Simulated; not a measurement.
# Pd-Rh-Rh-Pd stack of (111) layers: electron–phonon coupling and resistivity, part 2 of 3

The plan: relax Pd-Rh-Rh-Pd stack of (111) layers, check its phonons, and, if the lattice is stable, compute its Eliashberg function and ρ(T).

DFT PBEsol, scalar-relativistic, plane waves, PAW; PAW set soft_1.

So far: The structure; Rough relaxation; Relaxation.

## 4. Tight relaxation

Residual forces and stress shift phonon frequencies, so the cell is relaxed again, with tight thresholds and the mesh and smearing of this input.

input.yaml reads:

```yaml
crystal:
  lattice:
    - [2.6758355337, -2.8748e-06, 0.0]
    - [-1.3379152772, 2.3173429859, 0.0]
    - [0.0, 0.0, 36.9635839278]
  atoms:
    - { symbol: Pd, position: [0.0, 0.0, 0.1486929608] }
    - { symbol: Rh, position: [0.3333333333, 0.6666666667, 0.2094296467] }
    - { symbol: Rh, position: [0.6666666667, 0.3333333333, 0.2662220118] }
    - { symbol: Pd, position: [0.0, 0.0, 0.3269586977] }
  periodic: [true, true, false]
kpoints:
  mp_grid: { grid: [12, 12, 1] }
hamiltonian:
  xc: pbesol
  pseudopotentials: { kind: paw, paw: { folder: soft_1 }, xc_functional: pbe }
scf:
  occupations: { method: methfessel_paxton, width: 0.2 }
output:
  forces: true
  stress: true
  eigenvalues: true
relax:
  adjacent_minimum: "off"
  f_tol: 0.001
  max_steps: 60
  cell: { stress_2d_tol: 0.002 }
```

Started as:

```bash
$ dft run input.yaml --threads 4 --pin off --max-ram 12288MiB --backend cpu --events-out ev --progress --plain --runs-dir out
```

Numbers of over 12 decimals in the logs are rounded to 6 here.

The log of the run:

```text
[the first part of the log is left out]
  E_aug_tail   = 0.000575  (compensation charges beyond the density's cutoff)
  E_ewald      = 217601.620921
  E_core_change = 1.157451  (= ΣΔE_core)
  E_smearing   = -0.005155  (= −TS)
  E_closure    = -0.000000  (closes the sum)
  Σ components = -26489.609088   (vs F -26489.609088, Δ=0.00e0)
--- Forces (eV/Å), atoms counted from 1 ---
  atom   1  Pd    -0.00000000    -0.00000000     0.00010614
  atom   2  Rh     0.00000000     0.00000000    -0.00001725
[...]
0.000000      -0.000000      -0.000000
  P = ½ c Tr σ = -0.0016 N/m
--- Band table (eV; the first three rows and the last of 19) ---
[...]
--- Relaxed structure (3 steps of the walk, 3 accepted, 1 SCFs on fresh bases) ---
[...]
cell:  # Å, volume = 229.1610 Å³
    - [2.675580, -2.874525896457978e-6, 0]
    - [-1.337788, 2.317122, 0]
    - [0, 0, 36.9635839278]
  atoms:
    - { symbol: Pd, position: [0, 0, 0.148682] }
    - { symbol: Rh, position: [0.333333, 0.666667, 0.209457] }
    - { symbol: Rh, position: [0.666667, 0.333333, 0.266194] }
    - { symbol: Pd, position: [0, 0, 0.326969] }
```

The job ended after 12 s (4 threads of Arm Neoverse V2, shared host; peak memory 0.66 GiB; 47 s of CPU time).

Little changed from the start: no atom moved by 0.005 Å and no cell edge by 0.1 %.

## 5. Phonons by linear response: q 2×2×1, k 8×8×1

Before any scattering is computed, the phonons show whether the structure is a minimum.

input.yaml reads:

```yaml
crystal:
  lattice:
    - [2.6755803099, -2.8745e-06, 0.0]
    - [-1.3377876656, 2.3171219555, 0.0]
    - [0.0, 0.0, 36.9635839278]
  atoms:
    - { symbol: Pd, position: [0.0, 0.0, 0.148682437] }
    - { symbol: Rh, position: [0.3333333333, 0.6666666667, 0.2094571975] }
    - { symbol: Rh, position: [0.6666666667, 0.3333333333, 0.266194461] }
    - { symbol: Pd, position: [0.0, 0.0, 0.3269692215] }
  periodic: [true, true, false]
kpoints:
  mp_grid: { grid: [8, 8, 1] }
hamiltonian:
  xc: pbesol
  pseudopotentials: { kind: paw, paw: { folder: soft_1 }, xc_functional: pbe }
scf:
  occupations: { method: methfessel_paxton, width: 0.2 }
output:
  eigenvalues: true
phonons:
  method: dfpt
  qmesh: [2, 2, 1]
  temperatures: { t_max: 1000, t_step: 50 }
  qpath:
    path:
      - [0.0, 0.0, 0.0]
      - [0.5, 0.0, 0.0]
      - [0.33333333, 0.33333333, 0.0]
      - [0.0, 0.0, 0.0]
    npoints: 10
```

The log of the run:

```text
Warning: crystal.symmetry: narrowed to the stabiliser of the run's FFT grids — unitary ops 12 → 6. A phonons.method: dfpt run fills in the rows of the dynamical matrix that it does not solve by its symmetry operations, which is exact only for operations that map its FFT grids onto themselves: filled in by any other, the frequencies could depend on the order in which like atoms are typed, or, by more than the grids' own error, on where the crystal sits among the grids' points. Excluded: 6 operations. The run can therefore solve more perturbations, solve them on more k-points, or both, and cost more. [rest of the remark cut]
[...]
Crystal: 4 atoms, lattice volume = 229.161 Å³
Basis set: ecut = 420 eV, 4569 PW (Γ), exchange–correlation on 36×36×500 points (8 copies of the dense FFT grid, shifted against one another)
Bands: 42, of which v1, the nominal top of the filled ones, is band 35 counted from 1 (34 counted from 0)
Symmetry: 12 space group operations
k-points: 10 of 64 (irreducible under 6 space group operations, time reversal used)
[...]
SCF iter   1: F=—  HF=-26498.421403 eV  |F-HF|=—  |Δ(HF+E_count)|=         —  Δρ=1.39e-1  dr2=1.84e2  ethr=3.10e-3  ⟨swp⟩=16.6  Hψ=3331  notcnv=0
[...]
SCF iter  16: F=-26489.591421 eV  HF=-26489.591421 eV  |F-HF|=2.29e-10  |Δ(HF+E_count)|=  1.09e-11  S|Δr|=    0.00e0  Δρ=1.76e-8  dr2=5.52e-13  ethr=1.00e-12  ⟨swp⟩=10.5  Hψ=2617  notcnv=0
SCF 1 converged in 16 iterations: F = -26489.591421 eV  dr2 = 5.52e-13
[...]
phonons: the bands overlap, so this run is a metal and interpolates without the dipole-dipole term. If the crystal is really an insulator or semiconductor, its LO-TO splitting is missing
NSCF: frozen V_eff on 10 k-points
[...]
DFPT response loops at q = (0, 0, 0) (fractional): preconditioner auto → none (partly filled bands, converged f_vac=0.721); β = 0.50; Broyden in place of MSR1
[...]
SCF converged after 16 iterations
Stability not checked: this state was not tested for a lower state beside it, because cold or Methfessel-Paxton smearing, or corrected tetrahedra, fill the levels in a way that the test cannot read (fill_not_monotonic; see scf.lower_state_search)
Free energy (F): -26489.591421 eV
[...]
Internal energy: -26489.605812 eV  (E = F + TS)
E sigma→0 (E₀):  -26489.595019 eV
Entropy (-TS):   0.014390 eV (3.598 meV/atom)
Fermi energy:    -5.193689 eV
[...]
--- Band table (eV; the first three rows and the last of 10) ---
  k-point 0: bands = [... 31 lower, -6.3064, -6.3064, -6.2382, -6.2382, -5.8462, -5.8462, -5.1393, -4.9590, ... 3 higher]
  k-point 1: bands = [... 31 lower, -6.8069, -6.7217, -6.6256, -6.3013, -6.1673, -5.8095, -5.1776, -4.9169, ... 3 higher]
  k-point 2: bands = [... 31 lower, -6.7740, -6.6779, -6.5400, -6.1121, -6.0505, -5.6854, -4.8506, -4.2253, ... 3 higher]
  k-point 9: bands = [... 31 lower, -6.1385, -5.8922, -5.4393, -5.0907, -4.8649, 0.3681, 0.7077, 1.1221, ... 3 higher]
--- Phonons (Γ-DFPT): 8 representative perturbations + reference (Σ response iterations 46) ---
  ASR residual: 5.541e-5 → 0.000e0 eV/Å²; symmetrization residual: 6.358e-5 eV/Å²
  The last average, over the group as it would stand without the narrowing to the FFT grids, took up to 8.609e-6 eV/Å² of the zone centre's force constants
  ASR residual per site (eV/Å²): 2.09e-5 5.54e-5 3.74e-5 2.24e-5
  Γ frequencies (cm⁻¹): 0.00 0.00 0.00 48.05 48.05 75.52 75.52 110.28 151.42 151.42 179.65 243.40
--- Phonons (arbitrary-q DFPT): 2 irreducible q on the 2×2×1 mesh ---
  q = [0.0000, 0.0000, 0.0000] (star 1, of the zone-centre solve; hermiticity 4.77e-6, symmetrization 2.39e-6, taken by the last average 6.46e-7): -0.00 0.00 0.00 48.05 48.05 75.52 75.52 110.28 151.42 151.42 179.65 243.40
  q = [0.0000, -0.5000, 0.0000] (star 3, 12 solved perturbations in 356 linear systems a pass and spin channel, the states on 34 of 64 k-point pairs; hermiticity 2.67e-6, symmetrization 1.01e-6, taken by the last average 6.59e-7): 111.90 120.52 144.01 146.38 158.25 164.93 194.72 199.09 227.04 235.59 240.95 249.19
  sum rule: each row above includes the acoustic sum rule's correction from the zone centre's row sums; it moved no ω² by more than (0.38 cm⁻¹)²
  mesh force constants: q→R imaginary residual 9.12e-18; ASR residual 5.541e-5 → 0.000e0 eV/Å²; symmetrization residual 1.243e-14 eV/Å²
  interpolated dispersion: 31 rows × 12 modes
  density of states and harmonic sums: on the 26×26×1 q-mesh, interpolated from the force constants of a 2×2×1 supercell (no non-analytic term)
  largest difference from the sums on the solved wave vectors: F 1.14e-1 eV, S 1.78e-4 and C_V 6.42e-5 eV/K
  zero-point energy: 0.123348 eV/cell   skipped modes (ω ≤ 0): 3   left out of the sums: 3.70e-4 of the cell's modes: C_V's classical limit lies that fraction below 3 k_B per atom; for a crystal, a wire or a layer, F and S can be off by more, and a phonons.interpolated_qmesh denser along its periods is the remedy for the sampling
```

It took 3.2 min on 4 threads; peak memory 1.3 GiB; 12 min of CPU time.

Reading the cycles: dr2 is the Hartree energy of the density residual (eV), the measure of convergence; HF is the Harris–Foulkes estimate of the energy, which meets the free energy F at convergence.

Numbers from this step:

```yaml
zero_point_energy: 0.1233 eV/cell
share_of_imaginary_modes_in_the_plain_interpolation_between_solved_wavevectors: 0
highest_frequency_solved_or_plainly_interpolated: 249.2 cm⁻¹
```

Solved on the 2×2×1 mesh alone; all other wavevectors are interpolated. The phonon branches at the labelled points (cm⁻¹):

| point | branch 1 | branch 2 | branch 3 | branch 4 | branch 9 | branch 10 | branch 11 | branch 12 |
| --- | --- | --- | --- | --- | --- | --- | --- | --- |
| Γ | 0 | 0 | 0 | 48 | 151 | 151 | 180 | 243 |
| M | 112 | 120 | 144 | 146 | 227 | 236 | 241 | 249 |
| K | 121 | 123 | 167 | 167 | 211 | 232 | 232 | 232 |
| Γ | 0 | 0 | 0 | 48 | 151 | 151 | 180 | 243 |

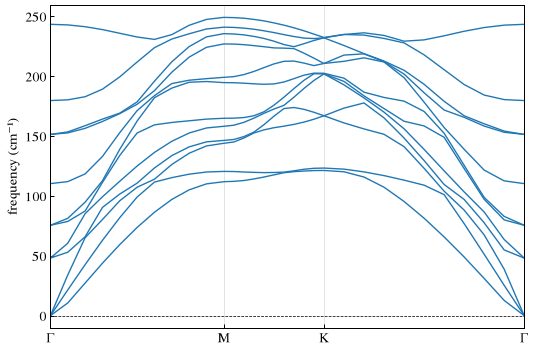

Phonon branches along the path.

Among the solved wavevectors the lowest mode, translations apart, is 48.1 cm⁻¹, so these are real on this k mesh.

## 6. Electron–phonon run: q 2×2×1, k 8×8×1, scattering 12×12×1

The cheapest meshes give a first estimate and the cost of a run.

input.yaml: that of step 5 with these lines changed.

```diff
@@ -31 +31,6 @@
     npoints: 10
+  electrical_resistivity:
+    mesh: [12, 12, 1]
+    temperatures: [20.0, 50.0, 77.0, 100.0, 150.0, 200.0, 300.0, 400.0, 600.0, 800.0]
+  superconductivity: { mesh: [12, 12, 1], eliashberg_equations: false }
+  electron_occupations: "off"
```

The log of the run:

```text
[...]
Crystal: 4 atoms, lattice volume = 229.161 Å³
Basis set: ecut = 420 eV, 4569 PW (Γ), exchange–correlation on 36×36×500 points (8 copies of the dense FFT grid, shifted against one another)
Bands: 42, of which v1, the nominal top of the filled ones, is band 35 counted from 1 (34 counted from 0)
Symmetry: 12 space group operations
k-points: 10 of 64 (irreducible under 6 space group operations, time reversal used)
[...]
SCF iter   1: F=—  HF=-26498.421403 eV  |F-HF|=—  |Δ(HF+E_count)|=         —  Δρ=1.39e-1  dr2=1.84e2  ethr=3.10e-3  ⟨swp⟩=16.6  Hψ=3331  notcnv=0
[...]
SCF iter  16: F=-26489.591421 eV  HF=-26489.591421 eV  |F-HF|=2.29e-10  |Δ(HF+E_count)|=  1.09e-11  S|Δr|=    0.00e0  Δρ=1.76e-8  dr2=5.52e-13  ethr=1.00e-12  ⟨swp⟩=10.5  Hψ=2617  notcnv=0
SCF 1 converged in 16 iterations: F = -26489.591421 eV  dr2 = 5.52e-13
[...]
k-points: 10 of 64
SCF iter   1: F=—  HF=-26498.421403 eV  |F-HF|=—  |Δ(HF+E_count)|=         —  Δρ=1.39e-1  dr2=1.84e2  ethr=3.10e-3  ⟨swp⟩=16.6  Hψ=3331  notcnv=0
[...]
SCF iter  16: F=-26489.591421 eV  HF=-26489.591421 eV  |F-HF|=2.58e-10  |Δ(HF+E_count)|=  1.20e-10  S|Δr|=    0.00e0  Δρ=1.68e-8  dr2=4.55e-13  ethr=1.00e-12  ⟨swp⟩=3.9  Hψ=1014  notcnv=0
SCF 2 converged in 16 iterations: F = -26489.591421 eV  dr2 = 4.55e-13
[...]
SCF converged after 16 iterations
[...]
Free energy (F): -26489.591421 eV
[...]
Internal energy: -26489.605812 eV  (E = F + TS)
E sigma→0 (E₀):  -26489.595019 eV
Entropy (-TS):   0.014390 eV (3.598 meV/atom)
Fermi energy:    -5.193689 eV
[...]
--- Band table (eV; the first three rows and the last of 10) ---
  k-point 0: bands = [... 31 lower, -6.3064, -6.3064, -6.2382, -6.2382, -5.8462, -5.8462, -5.1393, -4.9590, ... 3 higher]
  k-point 1: bands = [... 31 lower, -6.8069, -6.7217, -6.6256, -6.3013, -6.1673, -5.8095, -5.1776, -4.9169, ... 3 higher]
  k-point 2: bands = [... 31 lower, -6.7740, -6.6779, -6.5400, -6.1121, -6.0505, -5.6854, -4.8506, -4.2253, ... 3 higher]
  k-point 9: bands = [... 31 lower, -6.1385, -5.8922, -5.4393, -5.0907, -4.8649, 0.3681, 0.7077, 1.1221, ... 3 higher]
[...]
ASR residual: 2.577e-5 → 0.000e0 eV/Å²; symmetrization residual: 1.247e-6 eV/Å²
[...]
ASR residual per site (eV/Å²): 2.51e-5 1.02e-5 8.65e-6 2.58e-5
[...]
--- Phonons (arbitrary-q DFPT): 2 irreducible q on the 2×2×1 mesh ---
[...]
interpolated dispersion: 31 rows × 12 modes
[...]
--- Electrical resistivity: potentials and phonons of a 2×2×1 supercell ---
  scattering by harmonic phonons alone, with no dipole-dipole term; scattering by other electrons, impurities, surfaces and spin disorder is left out, and so is spin–orbit coupling
  the resistivity is that of a variational response, whose dependence on the energy is improved iteratively
  tensors lie in the sheet's plane, the Hall coefficient along its normal; that, the resistivity and the plasma energy are of the whole cell, vacuum included; the cell is 36.964 Å high
  at the Fermi level of each mesh (of a tensor half of its trace):
           mesh   spin    states/(eV spin)  plasma energy (eV)         λ      λ_tr    ħω_log (meV)
        12×12×1                     2.5787              3.8455    0.2622    0.3554          18.182
          6×6×1                     2.3394              4.0657    0.2876    0.4084          19.840
          3×3×1                     3.0553              6.7524    0.5979    0.7215          20.663
  resistivity on the deck's mesh, µΩ·cm:
     T (K)       trace/2  mesh converged            xx            yy            zz    lowest order   relaxation time
     20.00     1.7758e-2              no     1.7758e-2     1.7758e-2      0.0000e0       3.9694e-2         2.7617e-2
     50.00     7.7374e-1              no     7.7374e-1     7.7374e-1      0.0000e0        1.1733e0         8.1820e-1
     77.00      2.8371e0              no      2.8371e0      2.8371e0      0.0000e0        3.6253e0          2.7919e0
    100.00      5.2038e0              no      5.2038e0      5.2038e0      0.0000e0        6.1496e0          4.9893e0
    150.00      1.0722e1              no      1.0722e1      1.0722e1      0.0000e0        1.1896e1          1.0085e1
    200.00      1.6173e1              no      1.6173e1      1.6173e1      0.0000e0        1.7681e1          1.5141e1
    300.00      2.7057e1             yes      2.7057e1      2.7057e1      0.0000e0        2.9518e1          2.5280e1
    400.00      3.8298e1              no      3.8298e1      3.8298e1      0.0000e0        4.1917e1          3.5780e1
    600.00      6.1805e1              no      6.1805e1      6.1805e1      0.0000e0        6.7902e1          5.7792e1
    800.00      8.5435e1              no      8.5435e1      8.5435e1      0.0000e0        9.3883e1          7.9917e1
  sheet resistance at 20 K: 0.04804 Ω
  mean free path at 20 K (of a tensor half of its trace): 14164 nm by what each carries, 9232 by the Fermi surface alone
  Hall coefficient in a weak field at 20 K (along the normal): 2.798e-12 m³/C (how far it moves between the two finest meshes is not known); by each state's relaxation time: 2.900e-10 m³/C; by a constant relaxation time: (none: it, or that of a finer mesh, parts from a neighbouring mesh's by over half of the finer one's)
  sheet resistance at 50 K: 2.093 Ω
[...]
sheet resistance at 77 K: 7.676 Ω
[...]
sheet resistance at 100 K: 14.08 Ω
[...]
sheet resistance at 150 K: 29.01 Ω
[...]
sheet resistance at 200 K: 43.75 Ω
[...]
sheet resistance at 300 K: 73.20 Ω
[...]
sheet resistance at 400 K: 103.6 Ω
[...]
sheet resistance at 600 K: 167.2 Ω
[...]
sheet resistance at 800 K: 231.1 Ω
[...]
the resistivity times a path that all electrons share, by the Fermi surface of the deck's mesh alone (half of the trace): 1.639e-15 Ω·m²
  not converged in the mesh (λ; λ_tr; the resistivity at 20 K by 40.81 %; the resistivity at 50 K by 16.19 %; the resistivity at 77 K by 9.82 %; the resistivity at 100 K by 6.66 %; the resistivity at 150 K by 3.65 %; the resistivity at 200 K by 2.51 %; the resistivity at 400 K by 2.45 %; the resistivity at 600 K by 3.34 %; the resistivity at 800 K by 3.50 %): between neighbouring meshes, the two finest first, λ moves [...]
  vibrations of 4 cells: unjudged by the run; compare a larger repeat
  the changes of the potential over all sites missed a rigid shift's by 0.18 % (the site terms' by 0.01 %)
  between the force constants' wavevectors the phonons are obtained by Fourier interpolation alone: phonons.electron_occupations is off
--- Superconductivity: potentials and phonons of a 2×2×1 supercell ---
  pairing by harmonic phonons, in the closed forms alone; spin fluctuations are left out, and so is spin–orbit coupling
           mesh         λ    ħω_log (meV)  μ* declared at (meV)
        12×12×1    0.2622          18.182               20.541
          6×6×1    0.2876          19.840               21.822
          3×3×1    0.5979          20.663               22.444
  λ by the species' shares of the modes' patterns: Pd 0.1351, Rh 0.1272
  transition temperature on the deck's mesh (K), isotropic and anisotropic, restricted to the Fermi surface (FSR) and over the full bandwidth (FBW), and the last with the density of states resolved in a narrower window:
        μ*   McMillan   Allen–Dynes      iso. FSR      iso. FBW    aniso. FSR    aniso. FBW  narrow window
      0.08      0.075         0.076             -             -             -             -              -
      0.10      0.022         0.022             -             -             -             -              -
      0.12      0.004         0.004             -             -             -             -              -
      0.13      0.001         0.001             -             -             -             -              -
      0.14      0.000         0.000             -             -             -             -              -
      0.16      0.000         0.000             -             -             -             -              -
      0.20      0.000         0.000             -             -             -             -              -
  not judged without the Eliashberg equations: between neighbouring meshes, the two finest first, λ moves by 9.66 % and 107.92 %
  vibrations of 4 cells: unjudged by the run; compare a larger repeat
[...]
```

Wall time 3.6 min (4 threads); peak memory 2 GiB.

Numbers from this step:

| Property | Result |
| --- | --- |
| cell height | 36.96 Å |
| sheet resistance 300K | 73.2 Ω/square, mean in the plane |
| resistivity at 300 K | 27.06 μΩ cm, mean of the axes, of the whole cell with its vacuum |
| coupling constant λ | 0.2622 |
| density of states at the Fermi level | 2.579 states/eV a spin and cell |
| log mean phonon energy ħω_log | 18.18 meV |
| transport coupling constant λ_tr | 0.3554, 0.3554, 0 (xx, yy, zz) |
| Drude plasma energy | 3.845, 3.845, 0 eV (xx, yy, zz), of the whole cell with its vacuum |
| second-moment phonon energy ħω₂ | 20.54 meV |

By its own test the run is not converged in the mesh. λ = 0.262 and 73.2 Ω per square at 300 K. By the run's own test λ moves by 10 % between its two finest scattering meshes.

[end of part 2 of 3]

[Logs are printed without paths, hosts, clocks, repeated set-up lines and the standing remarks that a program may print on its own settings, such as how far it seeks lower states.]

[Hosts, paths, dates, database ids (printed as entryN), source tags and the programs' standing remarks are cut or masked in the printed files.]
